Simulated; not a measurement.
**C2H6AlBO (SMILES O[CH2][Al]1[BH][CH2]1): density, localisation and related maps**

Input

```
crystal:
  periodic: [false, false, false]
  atoms:
    - { symbol: O, position_ang: [-0.2084, 1.6807, -1.906] }
    - { symbol: C, position_ang: [0.8214, 0.9952, -1.4094] }
    - { symbol: Al, position_ang: [0.1794, -0.2448, 0.0164] }
    - { symbol: B, position_ang: [-0.6082, -2.0215, 0.8012] }
    - { symbol: C, position_ang: [-0.4257, -0.7364, 1.7028] }
    - { symbol: H, position_ang: [-0.4693, 2.4391, -1.2456] }
    - { symbol: H, position_ang: [1.6345, 1.6839, -1.007] }
    - { symbol: H, position_ang: [1.3071, 0.4081, -2.2309] }
    - { symbol: H, position_ang: [-1.113, -3.104, 0.7051] }
    - { symbol: H, position_ang: [0.3338, -0.9069, 2.5326] }
    - { symbol: H, position_ang: [-1.3862, -0.2504, 2.0615] }
basis:
  gaussian: { orbitals: def2-SVP }
hamiltonian:
  xc: hf
relax:
  f_tol: 0.015
  max_steps: 40
output:
  orbitals: {}
```

Command:

```sh
dft run input.yaml --threads 1 --pin off --max-ram 2048MiB --backend cpu --events-out ev --progress --plain --runs-dir out
```

The fields are those of the relaxed geometry.

Theory: RHF/def2-SVP.

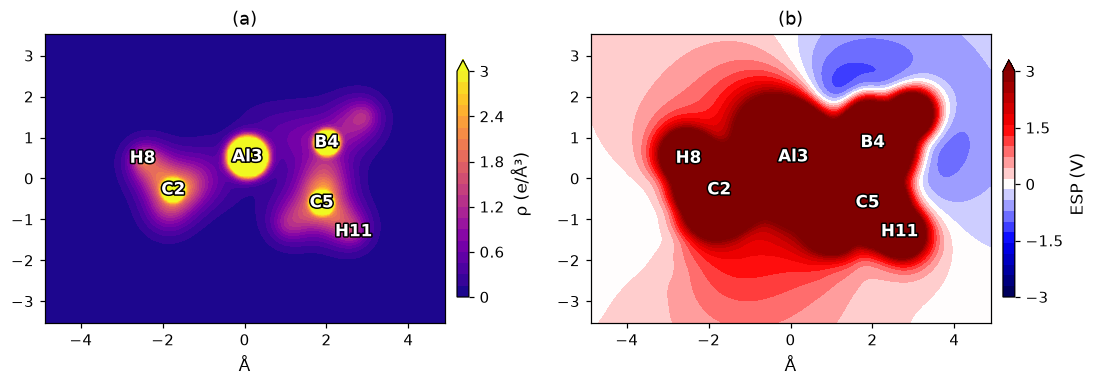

Figure 1. (a) electron density; (b) electrostatic potential on the plane of atoms Al3, B4 and C5.

Describe what can be read from this map.

Answer. Atoms in the plane: C, Al, B and H.
C–B (1.48 Å): the density is about 1.6 e/Å³ at the midpoint.
Al–B (1.97 Å): the density is about 0.55 e/Å³ at the midpoint.
C–Al (1.99 Å): ρ is about 0.75 e/Å³ halfway.
C–Al (2.13 Å): ρ at the midpoint is about 0.41 e/Å³.
C–H (1.09 Å): the density is about 1.9 e/Å³ at the midpoint.
In this plane, outside the dense part of the molecule, the potential is most negative (−1.1 V) near H9, which lies off the plane.

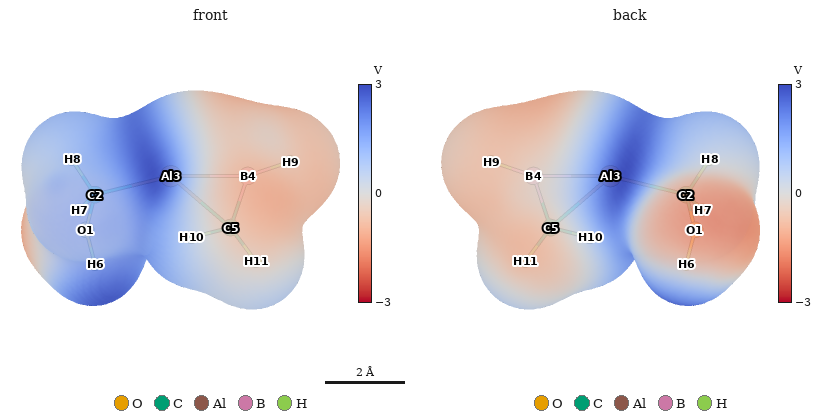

Figure 2. The molecular electrostatic potential painted on the density surface at 0.002 e/bohr³, seen from the front and from behind; red is negative and blue positive.

Which sites attract a positive test charge, and which a negative one?

Answer. A positive charge is drawn to the negative regions and a negative charge to the positive ones. The most negative region (about −1.6 V, or −37 kcal/mol for a unit charge) lies over O1, the most positive (about +2.9 V, or +67 kcal/mol for a unit charge) over Al3. O1 is a likely acceptor of a hydrogen bond.

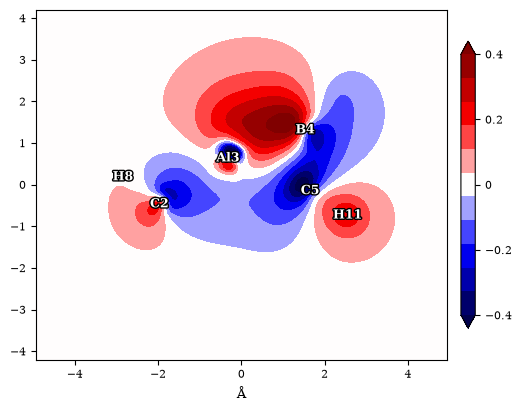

Figure 3. The HOMO on the plane of atoms C2, Al3 and B4 (values in Å⁻³ᐟ²; the overall sign is arbitrary).

Describe this orbital and give its energy.

Answer. Its weight (Hirshfeld) is mainly on B4 (about 30 %), Al3 (about 30 %) and C5 (about 20 %). Its energy is −8.61 eV.

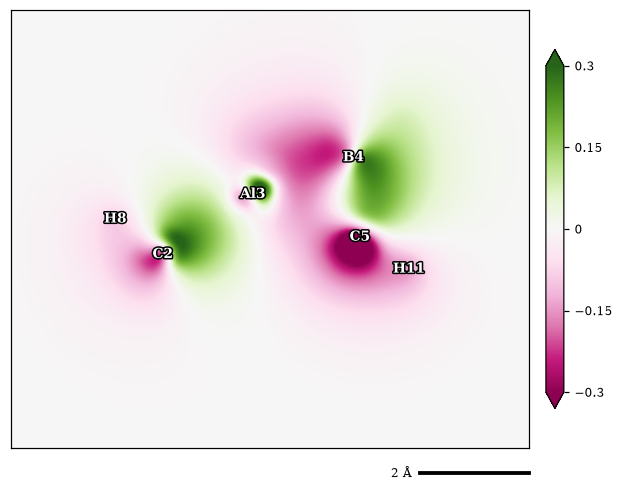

Figure 4. The HOMO−1 on the plane of atoms C2, Al3 and B4 (values in Å⁻³ᐟ²; the overall sign is arbitrary).

Where does this orbital lie, and at what energy?

Answer. By Hirshfeld shares it lies mainly on C5 (about 40 %), B4 (about 25 %) and Al3 (about 20 %). Its energy is −9.44 eV.

Timing: the run behind this (11 atoms in its input) took 19 s on one thread of AMD EPYC 9R45 (Zen 5), with a peak memory of 0.22 GiB. The host was shared with other jobs. The program was a development build.
